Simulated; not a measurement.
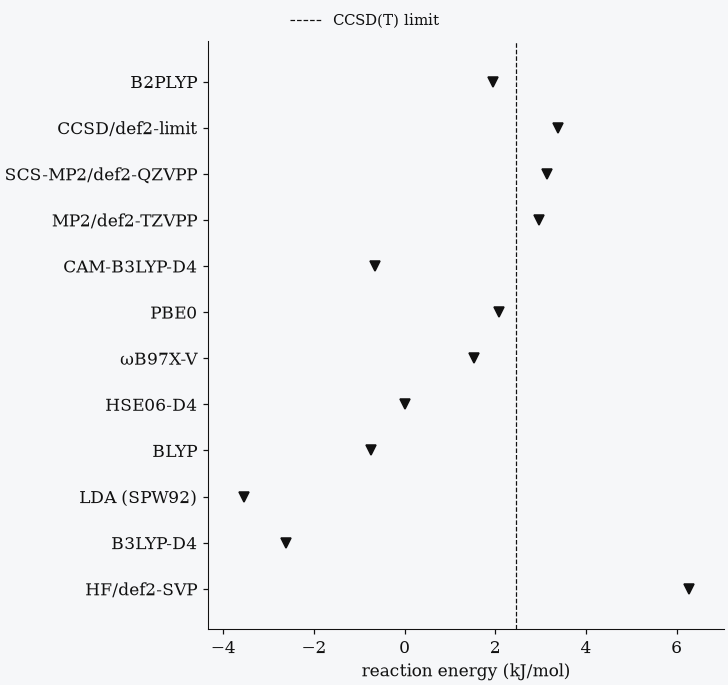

Electronic reaction energy of CH₅ClFGaSi (C[SiH2][Ga]([F])[Cl]) + SiN₂H₆ (N[SiH2]N) → GaSiN₂H₅ClF (N[SiH](N)[Ga]([F])[Cl]) + CH₆Si (C[SiH3]) (SMILES in brackets) at several levels (functionals in def2-TZVPP unless a basis is named), isolated molecules at PBE0-D4 triple-zeta geometries, minima by their frequencies, no zero-point or thermal terms. The line is frozen-core CCSD(T) at the basis limit (MP2 extrapolated from triple and quadruple zeta, plus CCSD(T) less MP2 in a smaller set). B2PLYP holds a correlation term that converges slowly with the basis, so part of the distance to the limit is basis error. No dispersion term is added to B2PLYP, PBE0 and BLYP. The distance of SCS-MP2/def2-QZVPP, MP2/def2-TZVPP and HF/def2-SVP to the limit includes basis error.

What range do the values span, the line included?

Answer. From −3.6 kJ/mol (LDA (SPW92)) to 6.3 kJ/mol (HF/def2-SVP).

Which level comes closest to the line (CCSD(T) limit), and which misses most?

Answer. Closest PBE0 (2.1 kJ/mol), against 2.5 kJ/mol; farthest LDA (SPW92) (−3.6 kJ/mol).

Caveats: no scalar relativity up to krypton; outer-core shells are correlated without core-valence functions, which makes the correlated values less sure; one conformer of each flexible molecule.
